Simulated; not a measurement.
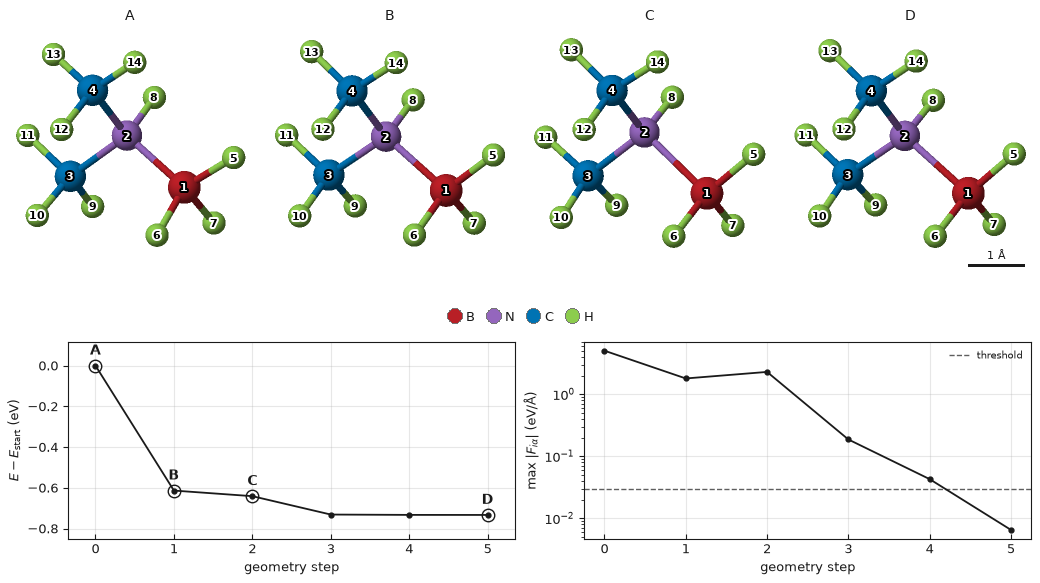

Frames of a relaxation of C₂H₁₀BN (coarse preliminary run), marked on the history of the run. A ball-and-stick model, seen from a free direction.

The start comes from a force field.

Level of theory: RKS PBE-D4/def2-SVP. Set-up: force threshold 0.03 eV/Å; at most 200 steps.

What happens along the run?

Answer. The largest move after the best rigid fit is that of B1, 0.13 Å. By element the largest moves are B 0.13 Å, H 0.09 Å, C 0.08 Å, N 0.04 Å. Some distances before and after: B1–N2 1.494 → 1.640 Å, C4–H13 1.008 → 1.110 Å, C4–H12 1.171 → 1.106 Å, N2–H8 1.086 → 1.031 Å. Bond angles that change, for instance: N2–B1–H5 114.6° → 105.6°, H6–B1–H7 104.4° → 113.1°, N2–B1–H6 112.2° → 105.7°. The energy falls by 0.733 eV in 5 geometry steps. Largest force component: 5 eV/Å at the start, 0.0065 eV/Å at the end. The run took 8 s on 4 threads of Arm Neoverse V1, on a shared host. From step 0 to 1: B1 moves most (0.06 Å), energy −0.613 eV. From step 1 to 2: N2 moves most (0.10 Å), energy −0.027 eV. From step 2 to 5: N2 moves most (0.08 Å), energy −0.092 eV.
